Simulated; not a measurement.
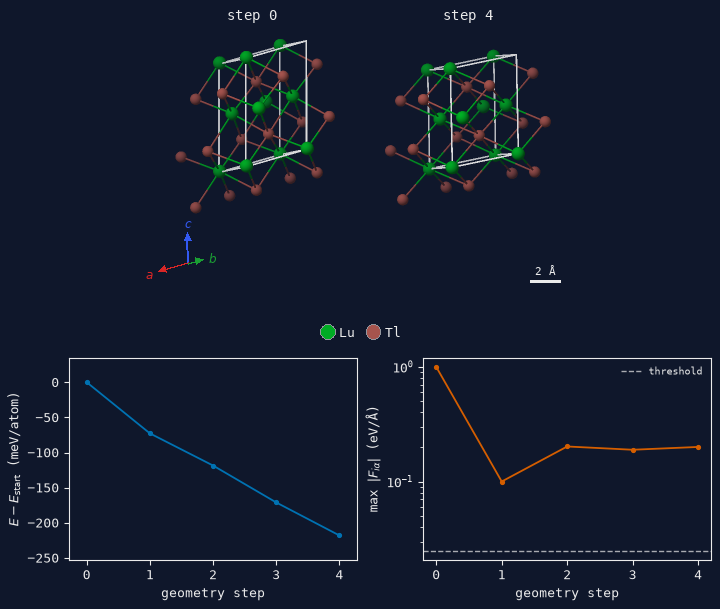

First and last geometry of a relaxation of crystalline LuTl (a generated structure, set up in P1) (coarse preliminary run), with the history of the run. A ball-and-stick model of the cell of the calculation, reduced to other axes, seen from a free direction. Lengths and directions refer to the drawn axes.

The calculation used an electronic-structure code, DFT PBE, scalar-relativistic, plane waves, PAW. Set-up: plane-wave cutoff 420 eV; k-point mesh 6 × 6 × 6; occupations gaussian; smearing width 0.2 eV; no spin polarisation; cell and atoms relaxed; force threshold 0.025 eV/Å; at most 60 steps.

> What do the curves and the structures tell?

The run was cut off at its time limit before the relaxation converged, so the last structure is only a point on the way. Over 4 geometry steps the energy falls by 218 meV per atom. Largest force component: 1 eV/Å at the start, 0.2 eV/Å at the end. The pressure goes from 1.36 to 0.44 GPa. The atom that moves furthest relative to the cell is a Lu atom (0.21 Å roughly along [−1 −3 −1]). Largest moves by element: Lu 0.21 Å, Tl 0.17 Å. The volume changes by −3.4 %, with a 4.336 → 4.633 Å (+6.9 %), b 4.342 → 3.936 Å (−9.4 %), c 7.468 → 6.853 Å (−8.2 %), α 90.1° → 97.3°, β 105.6° → 101.1°, γ 118.9° → 109.4°. Some distances before and after: Lu–Tl 2.863 → 3.170 Å, Lu–Tl 3.358 → 3.052 Å, Lu–Tl 2.937 → 3.145 Å, Lu–Tl 3.271 → 3.078 Å. Bond angles that change, for instance: Lu–Tl–Lu 85.4° → 108.2°, Tl–Lu–Tl 85.4° → 108.2°, Tl–Lu–Tl 86.1° → 107.9°. The space group stays P1 (No. 1).

```tsv
step	E − E(0), meV/atom	largest force component, eV/Å	pressure, GPa	volume, Å³/atom
0	0.00	0.9967	1.36	29.274
1	-72.79	0.1002	-0.46	29.725
2	-118.56	0.2023	-0.07	29.254
3	-171.10	0.1895	0.23	28.782
4	-218.07	0.2005	0.44	28.290
```

Run time: the PBE cell relaxation behind this (4 atoms in its input) was stopped at its time limit after 7.4 min of wall time on one thread of Arm Neoverse V2, with a peak memory of 0.65 GiB. Command: `dft run input.yaml --threads 1 --pin off --max-ram 2560MiB --backend cpu --events-out ev --progress --plain --runs-dir out`. The host was shared with other jobs. The program was a development build.
